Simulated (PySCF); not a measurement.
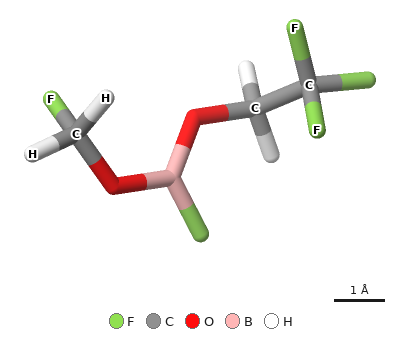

This is the input geometry for a relaxation of C3H4BF5O2. Style: stick. Shown at a tilt.

The start comes from GFN2-xTB. Its atoms were then displaced at random by about 0.01 Å.

Level of theory: PySCF 2.14.0, density-fitted response routines, PBE0-D3(BJ)/def2-SVP geometry optimisation, gas phase.

```xyz
15

F    -2.6723    0.8700   -1.2522
C    -2.5668    0.9174    0.0977
O    -2.1136   -0.2948    0.5591
B    -0.8588   -0.7982    0.2331
F    -0.5955   -2.0045    0.7251
O    -0.0241   -0.1491   -0.5663
C     1.2760   -0.6307   -0.8561
C     2.3039    0.1608   -0.0345
F     2.0424    0.0781    1.3015
F     2.3018    1.4522   -0.3293
F     3.5197   -0.3124   -0.2215
H    -1.8672    1.7479    0.3395
H    -3.5889    1.0943    0.5119
H     1.4547   -0.4457   -1.9094
H     1.3733   -1.7028   -0.6171
```

**Predict the outcome.**

The atom that moves furthest after the best rigid fit is H12 (0.39 Å). By element the largest moves are H 0.39 Å, F 0.34 Å, C 0.08 Å, B 0.04 Å, O 0.03 Å. Near-neighbour distances that change, for instance: O3–B4 1.391 → 1.354 Å, B4–O6 1.326 → 1.356 Å, C8–F9 1.364 → 1.336 Å, C7–C8 1.536 → 1.514 Å. Bond angles that change, for instance: O3–B4–F5 114.9° → 118.2°, O6–C7–H14 107.0° → 109.5°, H14–C7–H15 111.2° → 109.1°. After 14 geometry steps the energy has fallen by 3.20 kcal/mol. The run took 2.9 min on 2 threads of Intel(R) Xeon(R) Platinum 8259CL CPU @ 2.50GHz, on a shared host.

The structure at the end:

```xyz
15

F    -2.9734    0.7265   -1.2183
C    -2.5133    0.9088    0.0461
O    -2.0919   -0.2993    0.5720
B    -0.8905   -0.8202    0.2277
F    -0.5743   -2.0205    0.6893
O    -0.0355   -0.1303   -0.5672
C     1.2561   -0.5845   -0.8366
C     2.2527    0.1638    0.0236
F     2.0077   -0.0330    1.3216
F     2.2096    1.4748   -0.1997
F     3.4878   -0.2650   -0.2379
H    -1.6860    1.6373    0.0099
H    -3.3405    1.2732    0.6743
H     1.5007   -0.3892   -1.8908
H     1.3755   -1.6597   -0.6326
```

The end point in the same view:

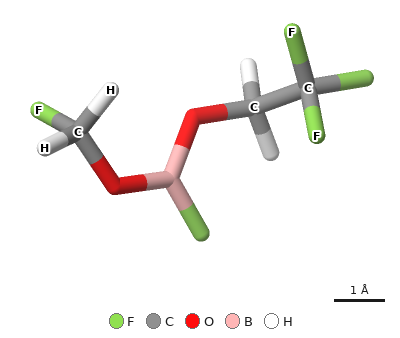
